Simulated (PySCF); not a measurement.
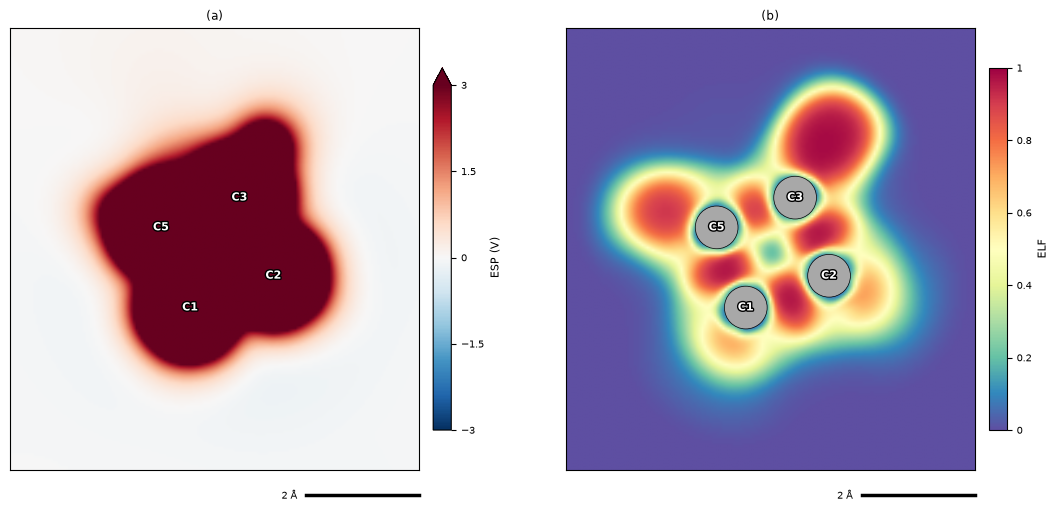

Figure 1: C$_{5}$H$_{8}$. (a) electrostatic potential; (b) electron localisation function on the plane of atoms C2, C1 and C5. Grey discs cover the atomic cores in the ELF map.

Geometry: GFN2-xTB, MD frame at 250 fs, 200 K.

Method: PySCF 2.14.0, PBE0/def2-SVPD, SCF density, gas phase.

Input

```
{"job": {"kind": "uv", "xc": "PBE0", "basis": "def2-SVPD", "nstates": 5, "ntriplets": 0}, "charge": 0, "multiplicity": 1}
C     -0.808300    -0.705500    -0.597300
C     -0.986700     0.783200    -0.124000
C      0.505100     0.828100     0.071400
C      1.006200    -0.237000     0.958600
C      0.681100    -0.544800    -0.460700
H     -1.362500    -1.451100     0.019700
H     -1.107100    -0.919600    -1.647600
H     -1.294700     1.489100    -0.937300
H     -1.673500     0.977000     0.753900
H      1.090200     1.731700    -0.138300
H      0.374300    -0.627400     1.785600
H      2.015700    -0.162900     1.241900
H      1.338400    -0.927200    -1.201300
```

Launched as:

```sh
OMP_NUM_THREADS=1 python probes_run.py task.json out
```

> What does the map show?

Atoms in the plane: C.
C–C (1.48 Å): the ELF peaks at about 0.85 between the atoms; a shared electron pair.
C–C (1.57 Å): the ELF peaks at about 0.95 between the atoms: a shared electron pair.
The potential has no marked negative region in this plane.

The TDDFT PBE0/def2-SVPD run behind this (13 atoms in its input) took 44 s of wall time on one thread (processor not recorded).
